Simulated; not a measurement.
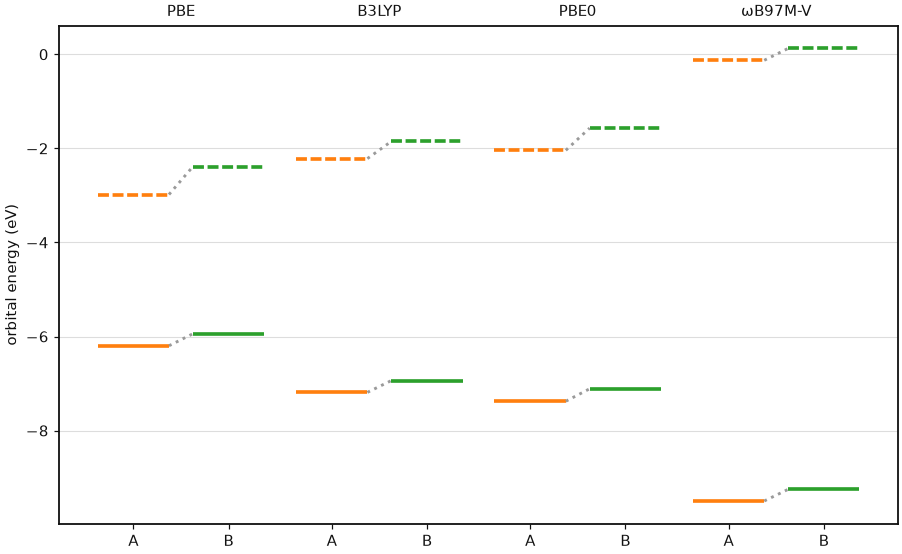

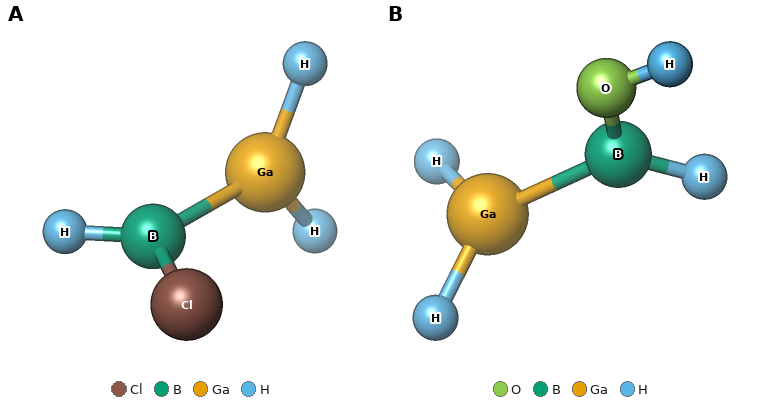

One change: A, GaBH₃Cl (SMILES Cl[BH][GaH2]), becomes B, GaBH₄O (SMILES O[BH][GaH2]). Cl on B is replaced by OH. HOMO (solid) and LUMO (dashed) computed in def2-TZVPP at PBE0-D4/def2-TZVP geometries, both minima by their frequencies, gas phase. Empty levels above zero depend strongly on the basis.

Question: What does the change do to HOMO and LUMO?

Answer: PBE: the HOMO rises by 0.25 eV, the LUMO rises by 0.59 eV, and the separation goes from 3.22 to 3.55 eV. B3LYP: the HOMO rises by 0.25 eV, the LUMO rises by 0.36 eV, and the separation goes from 4.97 to 5.09 eV. PBE0: the HOMO rises by 0.26 eV, the LUMO rises by 0.47 eV, and the separation goes from 5.34 to 5.54 eV. ωB97M-V: the HOMO rises by 0.25 eV, the LUMO rises by 0.25 eV, and the separation goes from 9.37 to 9.37 eV.

Question: Do the functionals agree on the effect?

Answer: They agree on the direction for both levels; the HOMO shift lies between 0.25 and 0.26 eV and the LUMO shift between 0.25 and 0.59 eV, while the separations themselves differ by up to 6.2 eV between functionals.
